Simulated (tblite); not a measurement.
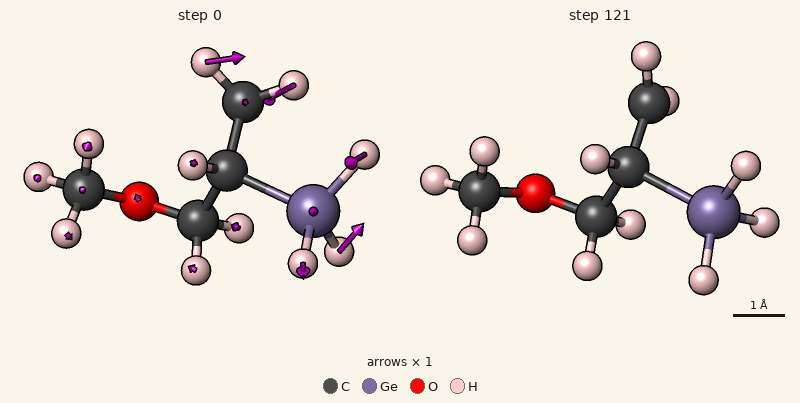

The structure of C$_{4}$H$_{11}$GeO (multiplicity 2) before (left) and after (right) a relaxation, at one scale. The purple arrows give the displacements, at their true length.

The picture is a ball-and-stick view, seen at a tilt.

Theory: GFN2-xTB geometry optimisation, gas phase (tblite 0.8.0). 

**What changed between the two?**

The energy falls by 94.9 kJ/mol in 121 geometry steps. The atom that moves furthest after the best rigid fit is an H atom (1.59 Å). Largest moves by element: H 1.59 Å, Ge 0.19 Å, O 0.18 Å, C 0.13 Å. Near-neighbour distances that change, for instance: C–Ge 1.949 → 2.040 Å, Ge–H 1.573 → 1.496 Å, C–C 1.504 → 1.449 Å, Ge–H 1.549 → 1.497 Å. Among the angles between lasting bonds that change: C–C–H 109.1° → 119.9°, H–C–H 110.0° → 118.7°, O–C–H 110.5° → 104.8°. Among other motions, groups turn about C–Ge by about 30°.

The GFN2-xTB geometry optimisation behind this (17 atoms in its input) took 0.56 s of wall time on one thread of Arm Neoverse V2, with a peak memory of 0.18 GiB. The host was shared with other jobs.
